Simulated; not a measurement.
## GeSe (model cell, started as NiAs type): following an unstable mode

Wanted: the energy along a soft mode of GeSe (model cell, started as NiAs type) and the structure at the end.

Program: an electronic-structure code. Level of theory: DFT PBEsol, scalar-relativistic, plane waves, PAW; PAW set soft_1. Results are calculated unless marked as measured.

The structure was built from a prototype and need not be the compound's stable phase.

### Step 1. The starting structure

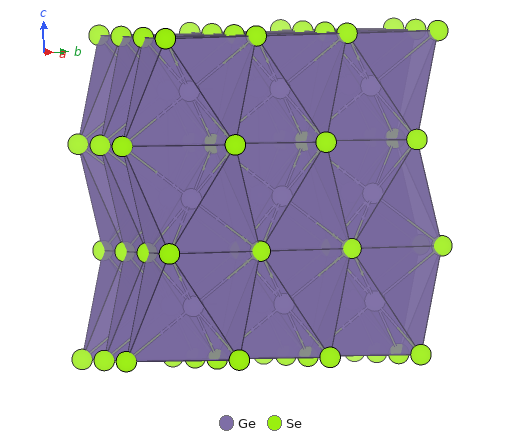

Start, viewed slightly off an axis; germanium purple, selenium green. 2×2×1 cells are drawn. Some periodic images of atoms are drawn too.

### Step 2. Response at finite wavevector

The cell comes from relaxations at this level that are not shown. Stability and thermal properties need the whole zone. Linear response on a 3×3×2 q mesh gives force constants as far as a supercell of that size would.

input.yaml reads:

```yaml
crystal:
  lattice:
    - [3.8334264189, -2.801e-06, 0.0]
    - [-1.9167107837, 3.3198460628, 0.0]
    - [0.0, 0.0, 6.892626447]
  atoms:
    - { symbol: Ge, position: [0.0, 0.0, 0.0] }
    - { symbol: Ge, position: [0.0, 0.0, 0.5] }
    - { symbol: Se, position: [0.3333333333, 0.6666666667, 0.25] }
    - { symbol: Se, position: [0.6666666667, 0.3333333333, 0.75] }
kpoints:
  mp_grid: { grid: [12, 12, 8] }
hamiltonian:
  xc: pbesol
  pseudopotentials: { kind: paw, paw: { folder: soft_1 }, xc_functional: pbe }
scf:
  occupations: { method: methfessel_paxton, width: 0.2 }
output:
  eigenvalues: true
phonons:
  method: dfpt
  qmesh: [3, 3, 2]
  temperatures: { t_max: 1000, t_step: 50 }
  qpath:
    path:
      - [[0.0, 0.0, 0.0], [0.5, 0.0, 0.0], [0.33333333, 0.33333333, 0.0], [0.0, 0.0, 0.0], [0.0, 0.0, 0.5], [0.5, 0.0, 0.5], [0.33333333, 0.33333333, 0.5], [0.0, 0.0, 0.5]]
      - [[0.5, 0.0, 0.5], [0.5, 0.0, 0.0]]
      - [[0.33333333, 0.33333333, 0.5], [0.33333333, 0.33333333, 0.0]]
    npoints: 10
```

The run is started by

```
dft run input.yaml --threads 4 --pin off --max-ram 10240MiB --backend cpu --events-out ev --progress --plain --runs-dir out
```

Numbers of over 12 decimals in the logs are rounded to 6 here.

Log:

```text
Warning: phonons: the dynamical matrix that this run interpolates holds no multipole term above the dipole-dipole one, and a site of this crystal is no centre of inversion, so its interpolated transverse optical and acoustic branches and sound speeds can stay off near Gamma, and the density of states and the thermodynamics with them. What a run solves at a wave vector of phonons.qpoints, Gamma apart, where the deck admits one, is free of this, and under fd what a larger phonons.supercell samples
Engine: dft, aarch64-unknown-linux-gnu
Pseudopotentials: kind: paw
Pseudopotential: Ge, paw, valence charge 14, recommended cutoff 420 eV (normal), soft_1/Ge.paw
Pseudopotential: Se, paw, valence charge 16, recommended cutoff 420 eV (normal), soft_1/Se.paw
Functional definition: PBEsol
  exchange = pbesol_x
  correlation = pbesol_c
Crystal: 4 atoms, lattice volume = 87.718 Å³
Basis set: ecut = 420 eV, 1703 PW (Γ), exchange–correlation on 54×54×96 points (8 copies of the dense FFT grid, shifted against one another)
Bands: 36, of which v1, the nominal top of the filled ones, is band 30 counted from 1 (29 counted from 0)
Symmetry: 24 space group operations
k-points: 95 of 1152
Non-local potential: Ge, projectors of the file, l = 0: 2, l = 1: 2, l = 2: 3, l = 3: 1
Non-local potential: Se, projectors of the file, l = 0: 2, l = 1: 2, l = 2: 3, l = 3: 1
PAW form: soft (Blöchl's): semilocal exchange-correlation on the pseudo side does not see the compensation charge
PAW frozen core: Ge, regenerated for the run's functional, and the local potential with it (the file was generated under x = pbe(κ = 0.804, μ = 0.219515), c = pbe(β = 0.066725))
PAW frozen core: Se, regenerated for the run's functional, and the local potential with it (the file was generated under x = pbe(κ = 0.804, μ = 0.219515), c = pbe(β = 0.066725))
PAW one-centre angular grid: Ge, 590 points (default); XC on 64 Gauss nodes
PAW one-centre angular grid: Se, 590 points (default); XC on 64 Gauss nodes
Initial density: superposition of atomic densities (chi_scale 0.1, normalization cell, long waves kept (reshape's long-wave potential 0.00 eV rms))
Initial wavefunctions: pseudopotential atomic-orbital guess
Functional: x = pbesol(κ = 0.804, μ = 0.123457), c = pbesol(β = 0.046)
SCF iter   1: F=—  HF=-19356.437572 eV  |F-HF|=—  |Δ(HF+E_count)|=         —  Δρ=2.97e-2  dr2=9.62e-1  ethr=3.10e-3  ⟨swp⟩=5.5  Hψ=11352  notcnv=0
preconditioner: auto → Kerker (q_TF=auto, 2.561 Å⁻¹)  [metal: Δε(μ)=0.065 eV  Ē_g=9.038 eV  σ=0.200 eV  W_gap=0.27  n_scr=22 (ndim 8)  ℏωp=17.7 eV  f_vac=0.000  D(μ)=0.91/eV (n_scr^D=2)]
SCF iter   2: F=—  HF=-19356.188519 eV  |F-HF|=—  |Δ(HF+E_count)|=   2.49e-1  S|Δr|=    0.00e0  Δρ=1.56e-2  dr2=2.34e-1  ethr=1.60e-3  ⟨swp⟩=3.0  Hψ=6469  notcnv=0  defer=95
SCF iter   3: F=—  HF=-19356.106425 eV  |F-HF|=—  |Δ(HF+E_count)|=   8.21e-2  S|Δr|=    0.00e0  Δρ=5.32e-3  dr2=2.68e-2  ethr=3.90e-4  ⟨swp⟩=3.0  Hψ=6639  notcnv=0  defer=95
SCF iter   4: F=—  HF=-19356.097761 eV  |F-HF|=—  |Δ(HF+E_count)|=   8.66e-3  S|Δr|=    0.00e0  Δρ=2.02e-3  dr2=5.02e-3  ethr=4.47e-5  ⟨swp⟩=2.0  Hψ=5292  notcnv=0  defer=95
SCF iter   5: F=—  HF=-19356.098079 eV  |F-HF|=—  |Δ(HF+E_count)|=   3.18e-4  S|Δr|=    0.00e0  Δρ=6.19e-4  dr2=5.75e-4  ethr=8.37e-6  ⟨swp⟩=2.5  Hψ=6016  notcnv=0  defer=95
SCF iter   6: F=—  HF=-19356.097953 eV  |F-HF|=—  |Δ(HF+E_count)|=   1.26e-4  S|Δr|=    0.00e0  Δρ=3.41e-4  dr2=1.41e-4  ethr=9.59e-7  ⟨swp⟩=2.0  Hψ=6178  notcnv=0  defer=95
SCF iter   7: F=—  HF=-19356.097989 eV  |F-HF|=—  |Δ(HF+E_count)|=   3.68e-5  S|Δr|=    0.00e0  Δρ=8.41e-5  dr2=9.17e-6  ethr=2.35e-7  ⟨swp⟩=2.0  Hψ=5227  notcnv=0  defer=95
SCF iter   8: F=—  HF=-19356.097991 eV  |F-HF|=—  |Δ(HF+E_count)|=   2.02e-6  S|Δr|=    0.00e0  Δρ=2.17e-5  dr2=4.71e-7  ethr=1.53e-8  ⟨swp⟩=2.6  Hψ=6128  notcnv=0  defer=95
SCF iter   9: F=—  HF=-19356.097993 eV  |F-HF|=—  |Δ(HF+E_count)|=   1.35e-6  S|Δr|=    0.00e0  Δρ=4.05e-6  dr2=2.09e-8  ethr=7.86e-10  ⟨swp⟩=2.0  Hψ=4229  notcnv=0  defer=95
SCF iter  10: F=—  HF=-19356.097993 eV  |F-HF|=—  |Δ(HF+E_count)|=   7.09e-9  S|Δr|=    0.00e0  Δρ=1.13e-6  dr2=1.73e-9  ethr=3.48e-11  ⟨swp⟩=2.0  Hψ=5264  notcnv=0  defer=95
SCF iter  11: F=—  HF=-19356.097993 eV  |F-HF|=—  |Δ(HF+E_count)|=  4.04e-10  S|Δr|=    0.00e0  Δρ=4.17e-7  dr2=2.35e-10  ethr=2.88e-12  ⟨swp⟩=2.0  Hψ=5232  notcnv=0  defer=95
SCF iter  12: F=—  HF=-19356.097993 eV  |F-HF|=—  |Δ(HF+E_count)|=  1.27e-10  S|Δr|=    0.00e0  Δρ=1.18e-7  dr2=1.86e-11  ethr=1.00e-12  ⟨swp⟩=2.0  Hψ=6078  notcnv=0  defer=95
SCF iter  13: F=-19356.097993 eV  HF=-19356.097993 eV  |F-HF|=3.64e-12  |Δ(HF+E_count)|=  1.09e-11  S|Δr|=    0.00e0  Δρ=2.89e-8  dr2=1.05e-12  ethr=1.00e-12  ⟨swp⟩=8.9  Hψ=15437  notcnv=0
SCF 1 converged in 13 iterations: F = -19356.097993 eV  dr2 = 1.05e-12
  greatest PAW one-centre occupation: 1.000 electrons in one spin orbital (limit 2), on the Se atom at site 3 (counted from 0), in its partial waves of l = 2
Initial density: read from a saved state, or passed on in memory by an earlier SCF of this step, an earlier step, the calling program or the single point that the run made first
iter 1 solved again at ethr=4.48e-8 eV; its pass at ethr=3.10e-3 eV (dr2=2.69e-5 eV) is discarded
SCF iter   1: F=—  HF=-19356.097992 eV  |F-HF|=—  |Δ(HF+E_count)|=         —  Δρ=1.71e-7  dr2=2.09e-11  ethr=4.48e-8  ⟨swp⟩=2.9  Hψ=21197  notcnv=0
eigensolver tolerance schedule: the retry pair's looser diagonalisation over-reported the residual by 1287386.01 of it (diagonalisation noise at an unbounded share of the residual, at the tolerance the schedule requests for it); recorded, not acted on — ethr = c·dr2/N_el stays at c = 1.0e-1
preconditioner: auto → LDOS  [metal: Δε(μ)=0.048 eV  Ē_g=18.595 eV  σ=0.200 eV  W_gap=0.20  n_scr=22 (ndim 8)  ℏωp=25.1 eV  f_vac=0.013  D(μ)=0.82/eV (n_scr^D=2)  β→1.0]
SCF iter   2: F=—  HF=-19356.097993 eV  |F-HF|=—  |Δ(HF+E_count)|=   3.42e-7  S|Δr|=    0.00e0  Δρ=2.42e-7  dr2=6.18e-11  ethr=1.00e-12  ⟨swp⟩=2.9  Hψ=7063  notcnv=0
SCF iter   3: F=-19356.097993 eV  HF=-19356.097993 eV  |F-HF|=3.64e-12  |Δ(HF+E_count)|=  5.46e-11  S|Δr|=    0.00e0  Δρ=1.03e-7  dr2=6.81e-12  ethr=1.00e-12  ⟨swp⟩=2.5  Hψ=10791  notcnv=0
SCF 2 converged in 3 iterations: F = -19356.097993 eV  dr2 = 6.81e-12
phonons: the bands overlap, so this run is a metal and interpolates without the dipole-dipole term. If the crystal is really an insulator or semiconductor, its LO-TO splitting is missing
NSCF: frozen V_eff on 95 k-points
NSCF: frozen V_eff on 580 k-points
DFPT response loops at q = (0, 0, 0) (fractional): preconditioner auto → Kerker (q_TF=auto, 2.561 Å⁻¹) (partly filled bands, converged f_vac=0.013); β = 1.00, the filter's whole step (`scf.mixing.beta` (0.50) is not read by the response loops under this deck's `scf.mixing.preconditioner`; to damp them name `kerker` or `kerker_dos`, under which they read `scf.mixing.beta`, and type it under 1.00, their step now; both keys bind the ground state too); Broyden in place of MSR1
NSCF: frozen V_eff on 1160 k-points
DFPT response loops at q = (0, 0, -0.5) (fractional): mixed as the last ones told, above
NSCF: frozen V_eff on 2304 k-points
DFPT response loops at q = (0, 0.333333, 0) (fractional): mixed as the last ones told, above
NSCF: frozen V_eff on 2304 k-points
DFPT response loops at q = (0, 0.333333, -0.5) (fractional): mixed as the last ones told, above
NSCF: frozen V_eff on 2304 k-points
DFPT response loops at q = (0.333333, 0.333333, 0) (fractional): mixed as the last ones told, above
NSCF: frozen V_eff on 2304 k-points
DFPT response loops at q = (0.333333, 0.333333, -0.5) (fractional): mixed as the last ones told, above
SCF converged after 13 iterations
Stability not checked: this state was not tested for a lower state beside it, because cold or Methfessel-Paxton smearing, or corrected tetrahedra, fill the levels in a way that the test cannot read (fill_not_monotonic; see scf.lower_state_search)
Free energy (F): -19356.097993 eV
Harris-Foulkes:  -19356.097993 eV  (|F-HF|=3.64e-12)
Internal energy: -19356.097249 eV  (E = F + TS)
E sigma→0 (E₀):  -19356.097807 eV
Entropy (-TS):   -0.000744 eV (-0.186 meV/atom)
Fermi energy:    9.555681 eV
--- Per-component energies (eV) ---
  E_band       = -1023.147185
  E_kinetic    = 403.473314
  E_local      = -9092.582959  (includes V_loc(G=0)·N_el)
  E_nonlocal   = -278.398696
  E_hartree    = 4595.778110
  E_xc         = -312.710090
  E_vxc        = -312.058882  (∫ρ·V_xc dr)
  E_paw        = -8102.412984  (= ΣΔE_a)
  E_vpaw       = -935.135379  (= ΣTr[D̂ρ^β])
  E_aug_tail   = -0.000753  (compensation charges beyond the density's cutoff)
  E_ewald      = -6573.095970
  E_core_change = 3.852779  (= ΣΔE_core)
  E_smearing   = -0.000744  (= −TS)
  E_closure    = 0.000000  (closes the sum)
  Σ components = -19356.097993   (vs F -19356.097993, Δ=0.00e0)
--- Band table (eV; the first three rows and the last of 95) ---
  k-point 0: bands = [... 26 lower, 7.3665, 7.7677, 7.7677, 9.5282, 10.6623, 11.7163, 11.7163, 12.1551, ... 2 higher]
  k-point 1: bands = [... 26 lower, 7.3829, 7.7544, 7.7544, 9.3424, 10.8587, 11.7034, 11.7034, 12.1078, ... 2 higher]
  k-point 2: bands = [... 26 lower, 7.4295, 7.7154, 7.7154, 8.9592, 11.2731, 11.6822, 11.6822, 11.9903, ... 2 higher]
  k-point 94: bands = [... 26 lower, 6.8287, 6.8287, 6.8703, 6.8703, 9.2115, 9.2115, 13.4614, 13.4614, ... 2 higher]
--- Phonons (Γ-DFPT): 4 representative perturbations + reference (Σ response iterations 12) ---
  ASR residual: 9.817e-6 → 0.000e0 eV/Å²; symmetrization residual: 7.116e-6 eV/Å²
  ASR residual per site (eV/Å²): 9.82e-6 9.82e-6 9.61e-6 9.61e-6
  Γ frequencies (cm⁻¹): -90.35 0.00 0.00 0.00 63.24 63.24 92.88 92.88 119.35 119.35 146.05 196.50
--- Phonons (arbitrary-q DFPT): 6 irreducible q on the 3×3×2 mesh ---
  q = [0.0000, 0.0000, 0.0000] (star 1, of the zone-centre solve; hermiticity 2.49e-6, symmetrization 5.04e-7): -90.35 -0.00 -0.00 0.00 63.24 63.24 92.88 92.88 119.35 119.35 146.05 196.50
  q = [0.0000, 0.0000, -0.5000] (star 1, 4 solved perturbations in 1176 linear systems a pass and spin channel, the states on 580 of 1152 k-point pairs; hermiticity 8.21e-7, symmetrization 5.15e-7): 56.94 56.94 56.94 56.94 99.67 99.67 107.16 107.16 107.16 107.16 185.11 185.11
  q = [0.0000, 0.3333, 0.0000] (star 6, 6 solved perturbations in 4758 linear systems a pass and spin channel, the states on 1152 of 1152 k-point pairs; hermiticity 6.77e-6, symmetrization 8.05e-6): -46.41 45.63 58.01 72.97 83.98 85.16 96.91 108.52 122.98 126.97 132.96 173.10
  q = [0.0000, 0.3333, -0.5000] (star 6, 6 solved perturbations in 4758 linear systems a pass and spin channel, the states on 1152 of 1152 k-point pairs; hermiticity 4.71e-6, symmetrization 3.54e-6): 65.47 65.47 68.17 68.17 79.86 79.86 109.35 109.35 129.89 129.89 147.10 147.10
  q = [0.3333, 0.3333, 0.0000] (star 2, 4 solved perturbations in 2239 linear systems a pass and spin channel, the states on 1152 of 1152 k-point pairs; hermiticity 5.06e-6, symmetrization 2.70e-6): 40.47 61.96 83.21 83.21 94.39 101.00 101.00 106.94 106.94 126.17 132.47 132.47
  q = [0.3333, 0.3333, -0.5000] (star 2, 4 solved perturbations in 2239 linear systems a pass and spin channel, the states on 1152 of 1152 k-point pairs; hermiticity 5.95e-6, symmetrization 3.62e-6): -6.54 -6.54 69.70 69.70 75.99 75.99 112.50 112.50 131.90 131.90 132.97 132.97
  sum rule: each row above includes the acoustic sum rule's correction from the zone centre's row sums; it moved no ω² by more than (0.19 cm⁻¹)²
  mesh force constants: q→R imaginary residual 0.00e0; ASR residual 9.817e-6 → 0.000e0 eV/Å²; symmetrization residual 2.220e-15 eV/Å²
  interpolated dispersion: 93 rows × 12 modes
  density of states and harmonic sums: on the 21×21×10 q-mesh, interpolated from the force constants of a 3×3×2 supercell (no non-analytic term)
  largest difference from the sums on the solved wave vectors: F 1.56e-1 eV, S 2.02e-4 and C_V 4.67e-5 eV/K
  zero-point energy: 0.070762 eV/cell   skipped modes (ω ≤ 0): 84, of them read as no rigid motion or as one in doubt: 81 (2.438e-1 modes/cell left out, lowest -90.35 cm⁻¹)   left out of the sums: 2.04e-2 of the cell's modes: C_V's classical limit lies that fraction below 3 k_B per atom; for a crystal, a wire or a layer, F and S can be off by more, and a phonons.interpolated_qmesh denser along its periods is the remedy for the sampling
```

The job ended after 30 min (4 threads of Arm Neoverse V1, shared host; peak memory 6.8 GiB).

Reading the cycles: dr2 is the Hartree energy of the density residual (eV), the measure of convergence; HF is the Harris–Foulkes estimate of the energy, which meets the free energy F at convergence.

Numbers from this step:

| Property | Result |
| --- | --- |
| volume per atom | 21.93 Å³ |
| gap on the k-mesh | 0 eV |
| sum-rule residual before enforcement | 9.82e-6 eV/Å² |
| lowest frequency on the path | -90.35 cm⁻¹ |
| point group | 6/mmm |
| highest frequency on the path or at a solved wavevector | 208 cm⁻¹ |
| highest optical mode at the zone centre (no LO-TO term) | 196.5 cm⁻¹ |
| lowest optical zone-centre mode | -90.35 cm⁻¹ |
| lowest mode on the q mesh (acoustic modes at Γ apart) | -90.35 cm⁻¹ |

Frequencies (cm⁻¹) solved at each irreducible wavevector; negative means imaginary. Frequencies by wavevector, by row:

| q in reciprocal lattice units | star | mode 1 | mode 2 | mode 3 | mode 4 | mode 10 | mode 11 | mode 12 |
| --- | --- | --- | --- | --- | --- | --- | --- | --- |
| 0 0 0 | 1 | -90.3 | 0 | 0 | 0 | 119.3 | 146.1 | 196.5 |
| 0 0 -0.5 | 1 | 56.9 | 56.9 | 56.9 | 56.9 | 107.2 | 185.1 | 185.1 |
| 0 0.3333 0 | 6 | -46.4 | 45.6 | 58 | 73 | 127 | 133 | 173.1 |
| 0 0.3333 -0.5 | 6 | 65.5 | 65.5 | 68.2 | 68.2 | 129.9 | 147.1 | 147.1 |
| 0.3333 0.3333 0 | 2 | 40.5 | 62 | 83.2 | 83.2 | 126.2 | 132.5 | 132.5 |
| 0.3333 0.3333 -0.5 | 2 | -6.5 | -6.5 | 69.7 | 69.7 | 131.9 | 133 | 133 |

Interpolated from a 3×3×2 q mesh. The phonon branches at the labelled points (cm⁻¹):

| point | branch 1 | branch 2 | branch 3 | branch 4 | branch 9 | branch 10 | branch 11 | branch 12 |
| --- | --- | --- | --- | --- | --- | --- | --- | --- |
| Γ | -90 | 0 | 0 | 0 | 119 | 119 | 146 | 196 |
| M | -64 | 44 | 46 | 62 | 125 | 144 | 149 | 174 |
| K | 40 | 62 | 83 | 83 | 107 | 126 | 132 | 132 |
| Γ | -90 | 0 | 0 | 0 | 119 | 119 | 146 | 196 |
| A | 57 | 57 | 57 | 57 | 107 | 107 | 185 | 185 |
| L | 58 | 58 | 65 | 65 | 122 | 122 | 144 | 144 |
| H | -6 | -6 | 70 | 70 | 132 | 132 | 133 | 133 |
| A | 57 | 57 | 57 | 57 | 107 | 107 | 185 | 185 |
| jump to L | 58 | 58 | 65 | 65 | 122 | 122 | 144 | 144 |
| M | -64 | 44 | 46 | 62 | 125 | 144 | 149 | 174 |
| jump to H | -6 | -6 | 70 | 70 | 132 | 132 | 133 | 133 |
| K | 40 | 62 | 83 | 83 | 107 | 126 | 132 | 132 |

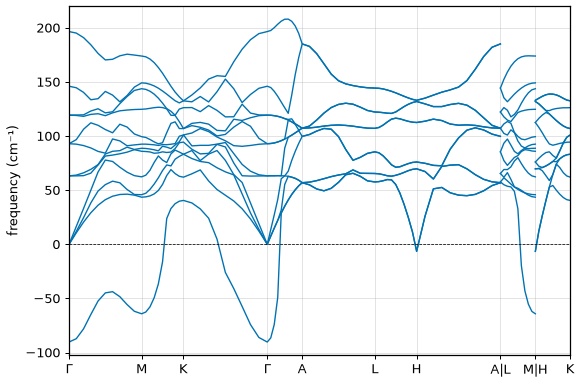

Phonon branches along the path.

Symmetry leaves 6 wavevectors to solve. The lowest mode among them, the acoustic zeros apart, lies at Γ and is imaginary, 90.3i cm⁻¹, so the energy falls along it.

### Step 3. The mode frozen in, largest atomic shift 0 Å

The mode followed lies at q = (0, 0.333, 0) with frequency 46.4i cm⁻¹, one of the unstable modes though not the softest. At small amplitude the distorted cell has space group no. 12 by a symmetry search on the positions. The undistorted cell that holds it gives the zero of energy on the same k mesh.

System of this step: GeSe (model cell, started as NiAs type). The structure is hexagonal, space group P6_3/mmc (No. 194). Conventional cell: a = 3.833 Å, b = 3.833 Å, c = 6.893 Å, α = 90.00°, β = 90.00°, γ = 120.00°. Nearest to Ge lie 6 Se at 2.80 Å. Se has 6 Ge at 2.80 Å nearest. Farther neighbours and most contacts between anions are not listed.

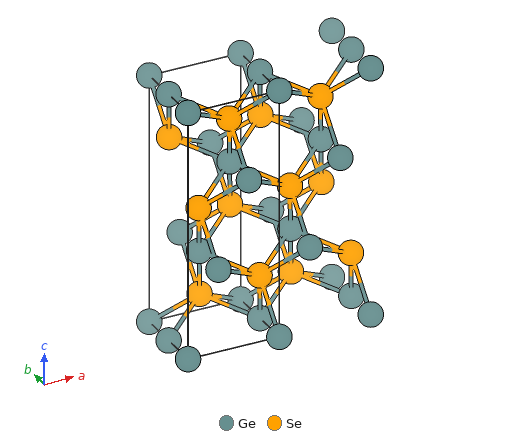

The cell of this step (germanium teal, selenium orange). Bonds to atoms that aren't drawn are left out. 2×1×1 cells are drawn. Some periodic images of atoms are drawn too.

input.yaml reads:

```yaml
crystal:
  lattice:
    - [-3.8334264189, 2.801e-06, 0.0]
    - [0.0, 0.0, -6.892626447]
    - [-1.9167204867, -9.9595325863, 0.0]
  atoms:
    - { symbol: Ge, position: [0.6666666667, 0.0, 0.6666666667] }
    - { symbol: Ge, position: [0.3333333333, 0.0, 0.3333333333] }
    - { symbol: Ge, position: [0.0, 0.0, 1.0] }
    - { symbol: Ge, position: [0.3333333333, 0.5, 0.3333333333] }
    - { symbol: Ge, position: [0.0, 0.5, 0.0] }
    - { symbol: Ge, position: [0.6666666667, 0.5, 0.6666666667] }
    - { symbol: Se, position: [0.7777777778, 0.75, 0.4444444444] }
    - { symbol: Se, position: [0.4444444444, 0.75, 0.1111111111] }
    - { symbol: Se, position: [0.1111111111, 0.75, 0.7777777778] }
    - { symbol: Se, position: [0.2222222222, 0.25, 0.5555555556] }
    - { symbol: Se, position: [0.8888888889, 0.25, 0.2222222222] }
    - { symbol: Se, position: [0.5555555556, 0.25, 0.8888888889] }
kpoints:
  mp_grid: { grid: [10, 6, 10] }
hamiltonian:
  xc: pbesol
  pseudopotentials: { kind: paw, paw: { folder: soft_1 }, xc_functional: pbe }
scf:
  occupations: { method: methfessel_paxton, width: 0.2 }
output:
  forces: true
  stress: true
  eigenvalues: true
```

Log:

```text
[...]
Crystal: 12 atoms, lattice volume = 263.155 Å³
Basis set: ecut = 420 eV, 5133 PW (Γ), exchange–correlation on 54×96×144 points (8 copies of the dense FFT grid, shifted against one another)
Bands: 108, of which v1, the nominal top of the filled ones, is band 90 counted from 1 (89 counted from 0)
Symmetry: 24 space group operations
[...]
k-points: 124 of 600
[...]
k-point 0: bands = [... 86 lower, 7.7689, 8.3648, 8.3648, 9.5305, 9.6947, 9.6947, 10.4852, 10.4852, ... 14 higher]
  k-point 1: bands = [... 86 lower, 7.7938, 8.3041, 8.4074, 9.5607, 9.6667, 9.8575, 10.3838, 10.4443, ... 14 higher]
  k-point 2: bands = [... 86 lower, 7.8386, 8.2249, 8.4342, 9.4577, 9.9778, 9.9982, 10.0438, 10.3033, ... 14 higher]
  k-point 123: bands = [... 86 lower, 6.8298, 6.8298, 7.7446, 7.7446, 9.8690, 9.8690, 11.1342, 11.1342, ... 14 higher]
[key lines of the parts left out:]
SCF converged after 9 iterations
Free energy (F): -58068.297918 eV
Fermi energy:    9.539487 eV
P = ⅓ Tr σ = 0.0610 GPa (0.610 kbar)
```

It took 56 s on 4 threads; peak memory 2.4 GiB; 3.7 min of CPU time.

This step gave:

* pressure: 0.06099 GPa
* energy from the undistorted cell: 0 meV/atom

The run ends at a pressure of 0.06 GPa, with forces up to 0.0037 eV/Å.

(Continued in part 2 of 2.)

[Logs are printed without paths, hosts, clocks, repeated set-up lines and the standing remarks that a program may print on its own settings, such as how far it seeks lower states.]

[Hosts, paths, dates, database ids (printed as entryN), source tags and the programs' standing remarks are cut or masked in the printed files.]
